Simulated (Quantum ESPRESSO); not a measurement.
## NiS2 (Vaesite): parallel and opposed starts

A self-consistent run ends on one state, which hangs on the start. Several orders of NiS2 (Vaesite) are started in Quantum ESPRESSO and their energies compared.

Method: LDA; plane waves with GBRV 1.5 LDA potentials, no spin-orbit coupling, in Quantum ESPRESSO 7.5.

## Step 1: Starting point

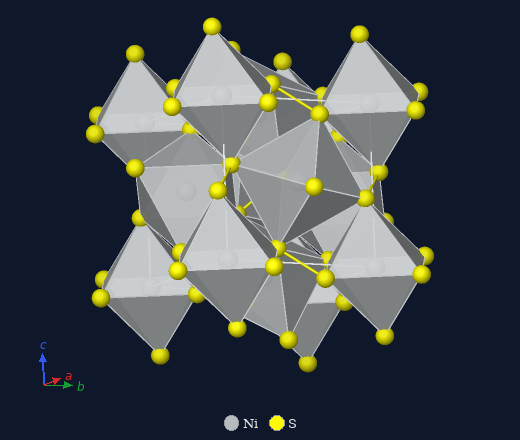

The starting structure, seen from a free direction (nickel light grey, sulfur yellow). Some periodic images of atoms are drawn too.

The cell comes from the Crystallography Open Database.

## Step 2: Run 1 (ferro ++++)

The signs are those of the starting moments on the seeded atoms, the atoms that are given a moment.

File pw.in:

```
&CONTROL
  calculation = 'scf'
  prefix = 'pwscf'
  outdir = './tmp'
  pseudo_dir = './pseudo'
  disk_io = 'nowf'
/
&SYSTEM
  ibrav = 0
  nat = 12
  ntyp = 2
  ecutwfc = 40
  ecutrho = 280
  nbnd = 80
  occupations = 'smearing'
  smearing = 'fd'
  degauss = 0.00367493
  nspin = 2
  starting_magnetization(1) = 0.1111
  starting_magnetization(2) = 0
/
&ELECTRONS
  conv_thr = 2.4d-08
  electron_maxstep = 150
  mixing_beta = 0.3
/
ATOMIC_SPECIES
Ni     58.6934 ni_lda_v1.4.uspp.F.UPF
S      32.0600 s_lda_v1.4.uspp.F.UPF
CELL_PARAMETERS angstrom
   5.6873000000    0.0000000000    0.0000000000
   0.0000000000    5.6873000000    0.0000000000
   0.0000000000    0.0000000000    5.6873000000
ATOMIC_POSITIONS crystal
Ni      0.0000000000    0.0000000000    0.0000000000
Ni      0.5000000000    0.0000000000    0.5000000000
Ni      0.5000000000    0.5000000000    0.0000000000
Ni      0.0000000000    0.5000000000    0.5000000000
S       0.3955000000    0.3955000000    0.3955000000
S       0.1045000000    0.6045000000    0.8955000000
S       0.8955000000    0.1045000000    0.6045000000
S       0.6045000000    0.8955000000    0.1045000000
S       0.6045000000    0.6045000000    0.6045000000
S       0.8955000000    0.3955000000    0.1045000000
S       0.1045000000    0.8955000000    0.3955000000
S       0.3955000000    0.1045000000    0.8955000000
K_POINTS automatic
4 4 4 0 0 0
```

On the command line:

```sh
OMP_NUM_THREADS=1 mpirun -n 4 pw.x -nk 4 -in pw.in > pw.out
```

What it wrote:

```text
Program PWSCF v.7.5 starts

     Message from routine setup:
     using ibrav=0 with symmetry is DISCOURAGED, use correct ibrav instead

     K-points division:     npool     =       4
     Subspace diagonalization in iterative solution of the eigenvalue problem:

     G-vector sticks info
     --------------------
     sticks:   dense  smooth     PW     G-vecs:    dense   smooth      PW
     Sum        2569    1481    429                98289    42499    6667

     Using Slab Decomposition

     bravais-lattice index     =            0
     lattice parameter (alat)  =      10.7474  a.u.
     unit-cell volume          =    1241.4094 (a.u.)^3
     number of atoms/cell      =           12
     number of atomic types    =            2
     number of electrons       =       120.00
     number of Kohn-Sham states=           80
     kinetic-energy cutoff     =      40.0000  Ry
     charge density cutoff     =     280.0000  Ry
     scf convergence threshold =      2.4E-08
     mixing beta               =       0.3000
     number of iterations used =            8  plain     mixing
     Exchange-correlation=  SLA  PZ   NOGX NOGC
                           (   1   1   0   0   0   0   0)

     celldm(1)=  10.747439  celldm(2)=   0.000000  celldm(3)=   0.000000
     celldm(4)=   0.000000  celldm(5)=   0.000000  celldm(6)=   0.000000

     crystal axes: (cart. coord. in units of alat)
               a(1) = (   1.000000   0.000000   0.000000 )
               a(2) = (   0.000000   1.000000   0.000000 )
               a(3) = (   0.000000   0.000000   1.000000 )

     reciprocal axes: (cart. coord. in units 2 pi/alat)
               b(1) = (  1.000000  0.000000  0.000000 )
               b(2) = (  0.000000  1.000000  0.000000 )
               b(3) = (  0.000000  0.000000  1.000000 )

     PseudoPot. # 1 for Ni read from file:
     ni_lda_v1.4.uspp.F.UPF
     Pseudo is Ultrasoft + core correction, Zval = 18.0
     Generated by new atomic code, or converted to UPF format
     Using radial grid of  865 points,  6 beta functions with:
                l(1) =   0
                l(2) =   0
                l(3) =   1
                l(4) =   1
                l(5) =   2
                l(6) =   2
     Q(r) pseudized with 10 coefficients,  rinner =    0.980   0.980   0.980
                                                       0.980   0.980

     PseudoPot. # 2 for S  read from file:
     s_lda_v1.4.uspp.F.UPF
     Pseudo is Ultrasoft + core correction, Zval =  6.0
     Generated by new atomic code, or converted to UPF format
     Using radial grid of  907 points,  6 beta functions with:
                l(1) =   0
                l(2) =   0
                l(3) =   1
                l(4) =   1
                l(5) =   2
                l(6) =   2
     Q(r) pseudized with  8 coefficients,  rinner =    1.300   1.300   1.300
                                                       1.300   1.300

     atomic species   valence    mass     pseudopotential
     Ni               18.00    58.69340     Ni( 1.00)
     S                 6.00    32.06000     S ( 1.00)

     Starting magnetic structure
     atomic species   magnetization
     Ni              0.111
     S               0.000

     24 Sym. Ops., with inversion, found (18 have fractional translation)

   Cartesian axes

     site n.     atom                  positions (alat units)
         1        Ni     tau(   1) = (   0.0000000   0.0000000   0.0000000  )
         2        Ni     tau(   2) = (   0.5000000   0.0000000   0.5000000  )
         3        Ni     tau(   3) = (   0.5000000   0.5000000   0.0000000  )
         4        Ni     tau(   4) = (   0.0000000   0.5000000   0.5000000  )
         5        S      tau(   5) = (   0.3955000   0.3955000   0.3955000  )
         6        S      tau(   6) = (   0.1045000   0.6045000   0.8955000  )
         7        S      tau(   7) = (   0.8955000   0.1045000   0.6045000  )
         8        S      tau(   8) = (   0.6045000   0.8955000   0.1045000  )
         9        S      tau(   9) = (   0.6045000   0.6045000   0.6045000  )
        10        S      tau(  10) = (   0.8955000   0.3955000   0.1045000  )
        11        S      tau(  11) = (   0.1045000   0.8955000   0.3955000  )
        12        S      tau(  12) = (   0.3955000   0.1045000   0.8955000  )

     number of k points=    11  Fermi-Dirac smearing, width (Ry)=  0.0037
                       cart. coord. in units 2pi/alat
        k(    1) = (   0.0000000   0.0000000   0.0000000), wk =   0.0156250
        k(    2) = (   0.0000000   0.0000000   0.2500000), wk =   0.0937500
        k(    3) = (   0.0000000   0.0000000  -0.5000000), wk =   0.0468750
        k(    4) = (   0.0000000   0.2500000   0.2500000), wk =   0.1875000
        k(    5) = (   0.0000000   0.2500000  -0.5000000), wk =   0.0937500
        [... 6 further k-points ...]

     Dense  grid:    98289 G-vectors     FFT dimensions: (  60,  60,  60)

     Smooth grid:    42499 G-vectors     FFT dimensions: (  48,  48,  48)

     Check: negative core charge=   -0.000007
     Generating pointlists ...
     new r_m :   0.1742 (alat units)  1.8718 (a.u.) for type    1
     new r_m :   0.1493 (alat units)  1.6049 (a.u.) for type    2

     Initial potential from superposition of free atoms

     starting charge     111.9997, renormalised to     120.0000
     Starting wfcs are   84 randomized atomic wfcs

     Self-consistent Calculation

     iteration #  1     ecut=    40.00 Ry     beta= 0.30
     Davidson diagonalization with overlap
     ethr =  1.00E-02,  avg # of iterations =  5.8

     total energy              =   -1499.13424032 Ry
     estimated scf accuracy    <     182.68528987 Ry

     total magnetization       =     0.94 Bohr mag/cell
     absolute magnetization    =     1.28 Bohr mag/cell

     iteration #  2     ecut=    40.00 Ry     beta= 0.30
     Davidson diagonalization with overlap
     ethr =  1.00E-02,  avg # of iterations =  3.5

     total energy              =   -1566.94817282 Ry
     estimated scf accuracy    <      89.24348820 Ry

     total magnetization       =     0.21 Bohr mag/cell
     absolute magnetization    =     0.36 Bohr mag/cell

     iteration #  3     ecut=    40.00 Ry     beta= 0.30
     Davidson diagonalization with overlap
     ethr =  1.00E-02,  avg # of iterations =  2.0

     total energy              =   -1562.11742564 Ry
     estimated scf accuracy    <      24.81909922 Ry

     total magnetization       =     0.36 Bohr mag/cell
     absolute magnetization    =     0.51 Bohr mag/cell

     [... further iterations left out ...]

     iteration # 21     ecut=    40.00 Ry     beta= 0.30
     Davidson diagonalization with overlap
     ethr =  8.95E-10,  avg # of iterations =  3.2

     total energy              =   -1565.79993835 Ry
     estimated scf accuracy    <       0.00000045 Ry

     total magnetization       =     0.15 Bohr mag/cell
     absolute magnetization    =     0.15 Bohr mag/cell

     iteration # 22     ecut=    40.00 Ry     beta= 0.30
     Davidson diagonalization with overlap
     ethr =  3.76E-10,  avg # of iterations =  2.9

     total energy              =   -1565.79991275 Ry
     estimated scf accuracy    <       0.00000046 Ry

     total magnetization       =     0.13 Bohr mag/cell
     absolute magnetization    =     0.13 Bohr mag/cell

     iteration # 23     ecut=    40.00 Ry     beta= 0.30
     Davidson diagonalization with overlap
     ethr =  3.76E-10,  avg # of iterations =  6.1

     total energy              =   -1565.79994019 Ry
     estimated scf accuracy    <       0.00000020 Ry

     total magnetization       =     0.04 Bohr mag/cell
     absolute magnetization    =     0.04 Bohr mag/cell

     iteration # 24     ecut=    40.00 Ry     beta= 0.30
     Davidson diagonalization with overlap
     ethr =  1.68E-10,  avg # of iterations =  2.6

     Magnetic moment per site  (integrated on atomic sphere of radius R)
     atom   1 (R=0.174)  charge= 16.4529  magn=  0.0040
     atom   2 (R=0.174)  charge= 16.4529  magn=  0.0040
     atom   3 (R=0.174)  charge= 16.4529  magn=  0.0040
     atom   4 (R=0.174)  charge= 16.4529  magn=  0.0040
     atom   5 (R=0.149)  charge=  3.0376  magn=  0.0005
     atom   6 (R=0.149)  charge=  3.0376  magn=  0.0005
     atom   7 (R=0.149)  charge=  3.0376  magn=  0.0005
     atom   8 (R=0.149)  charge=  3.0376  magn=  0.0005
     atom   9 (R=0.149)  charge=  3.0376  magn=  0.0005
     atom  10 (R=0.149)  charge=  3.0376  magn=  0.0005
     atom  11 (R=0.149)  charge=  3.0376  magn=  0.0005
     atom  12 (R=0.149)  charge=  3.0376  magn=  0.0005

     End of self-consistent calculation

     [... lines left out ...]
     the Fermi energy is    10.4478 ev

!    total energy              =   -1565.79994121 Ry
     estimated scf accuracy    <          6.3E-09 Ry
     smearing contrib. (-TS)   =      -0.00723385 Ry
     internal energy E=F+TS    =   -1565.79270737 Ry

     The total energy is F=E-TS. E is the sum of the following terms:
     one-electron contribution =   -1142.82370241 Ry
     hartree contribution      =     627.59617592 Ry
     xc contribution           =    -207.53252093 Ry
     ewald contribution        =    -843.03265995 Ry

     total magnetization       =     0.02 Bohr mag/cell
     absolute magnetization    =     0.02 Bohr mag/cell

     convergence has been achieved in  24 iterations

=------------------------------------------------------------------------------=
   JOB DONE.
=------------------------------------------------------------------------------=
```

Run time: 3.2 min. Hardware: 4 MPI ranks of Arm Neoverse V1, shared host; peak memory 0.92 GiB.

Spin moment in the atom's sphere by atom:

| atom | spin moment in the atom's sphere (μB) |
| --- | --- |
| Ni1 | 0.0040 |
| Ni2 | 0.0040 |
| Ni3 | 0.0040 |
| Ni4 | 0.0040 |
| S5 | 0.0005 |
| S6 | 0.0005 |
| S7 | 0.0005 |
| S8 | 0.0005 |
| S9 | 0.0005 |
| S10 | 0.0005 |
| S11 | 0.0005 |
| S12 | 0.0005 |

Numbers from this step:

```
smearing term TS       : 0.09842 eV
magnetization          : 0.022 μB
absolute magnetization : 0.022 μB
final state            : non-magnetic
```

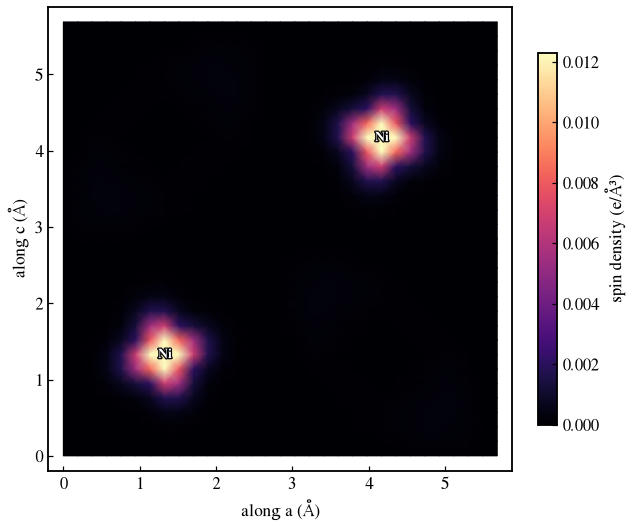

Spin density in the ac plane at fractional y = 0.000, with atoms of Ni within 0.2 Å of it. The map starts off the cell's origin, so that atoms lie inside it.

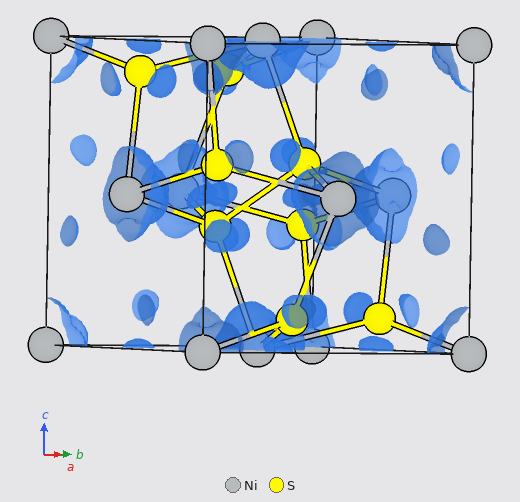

Surface of spin density = 2.4e-4 e/Å³, which holds about 70 % of the integral of its size. Bonds to atoms that aren't drawn are left out.

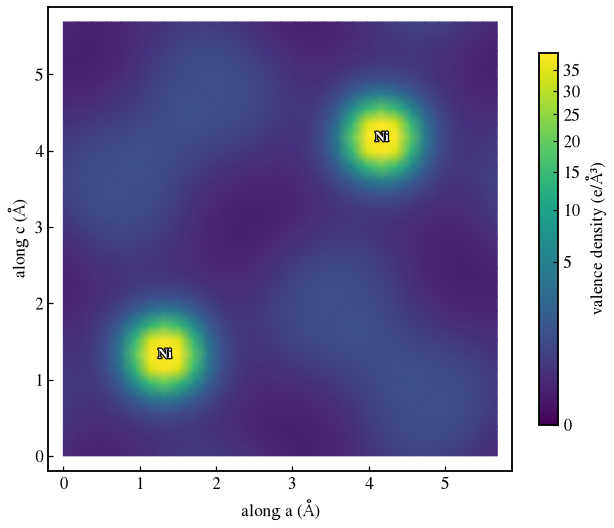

Valence density in the ac plane at fractional y = 0.000, with atoms of Ni within 0.2 Å of it. It is the smooth field of the valence electrons, not physical close to the nuclei. The map starts off the cell's origin, so that atoms lie inside it. The colour scale is stretched toward low values.

(Continued in part 2 of 2.)

[Logs and program files are shortened in this print: banners, set-up blocks, solver, clock and traceback lines can be left out without a mark of their own.]

[Logs are printed without paths, hosts, clocks, repeated set-up lines and the standing remarks that a program may print on its own settings, such as how far it seeks lower states.]

[Hosts, paths, dates, database ids (printed as entryN), source tags and the programs' standing remarks are cut or masked in the printed files.]

[Where a cell is said to come from a database of computed structures, the database is the Materials Project.]
